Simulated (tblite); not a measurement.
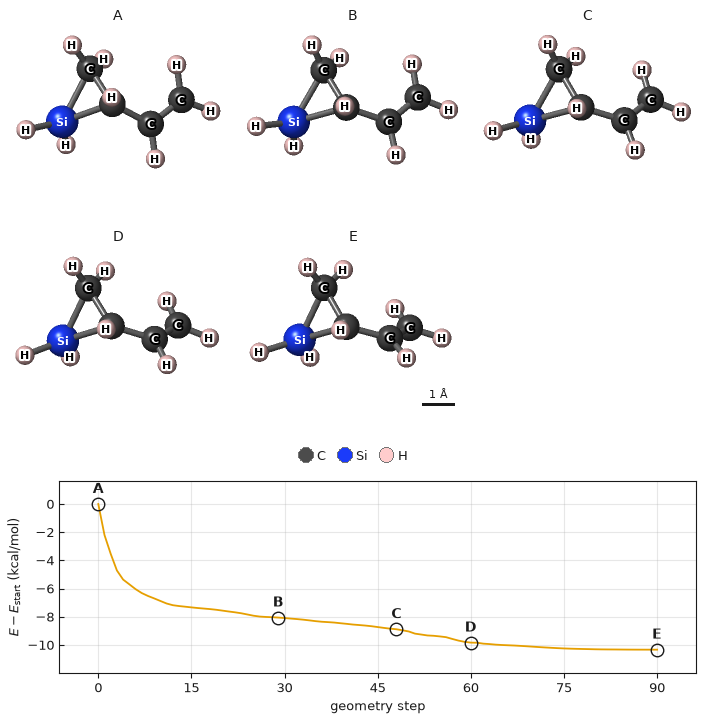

Frames of a relaxation of C$_{4}$H$_{8}$Si, marked on the history of the run. The picture is a ball-and-stick view, seen face on.

All numbers below come from GFN2-xTB geometry optimisation, gas phase in tblite 0.8.0. 

Q: Describe the path.

A: The atom that moves furthest after the best rigid fit is an H atom (1.47 Å). By element the largest moves are H 1.47 Å, C 0.48 Å, Si 0.24 Å. Some distances before and after: C–Si 1.873 → 1.912 Å, C–H 1.113 → 1.077 Å, H–Si 1.469 → 1.452 Å, C–H 1.098 → 1.084 Å. Bond angles that change, for instance: H–C–H 120.0° → 111.3°, C–C–H 123.4° → 114.7°, C–C–Si 112.5° → 120.3°. Among other motions, torsion angles change about C–C by about 70°. After 90 geometry steps the energy has fallen by 10.3 kcal/mol. The run took 0.76 s on 1 thread of Arm Neoverse N1, on a shared host. From step 0 to 29: an H atom moves most (0.36 Å), energy −8.05 kcal/mol. From step 29 to 48: an H atom moves most (0.45 Å), energy −0.83 kcal/mol. From step 48 to 60: an H atom moves most (0.48 Å), energy −0.95 kcal/mol. From step 60 to 90: an H atom moves most (0.33 Å), energy −0.50 kcal/mol.
